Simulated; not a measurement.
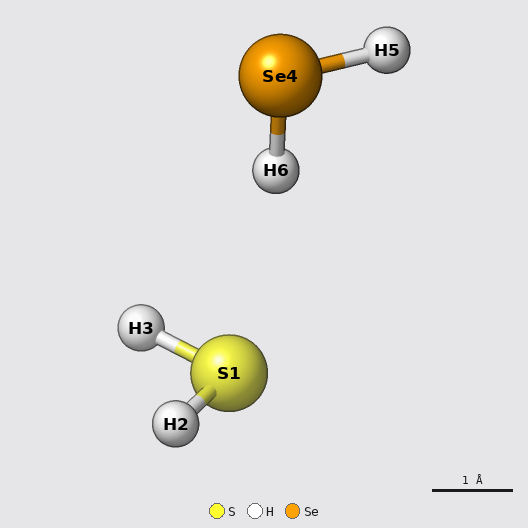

The picture comes from a calculation with the program.

The atoms are numbered. Geometry: a pair of rigid molecules at a changed separation.

How are the neighbours of atom 4 arranged?

Answer. Se4 has 2 neighbours (H5 at 1.47, H6 at 1.47 Å); the arrangement is bent.

What is the geometry at S1?

Answer. S1 has 2 neighbours (H2 at 1.34, H3 at 1.34 Å); the arrangement is bent.

Timing: the PBE-D4/def2-TZVPPD run behind this (6 atoms in its input) took 1.5 s (wall time) on 2 threads of Arm Neoverse V1. The host was shared, and the program was a development build.
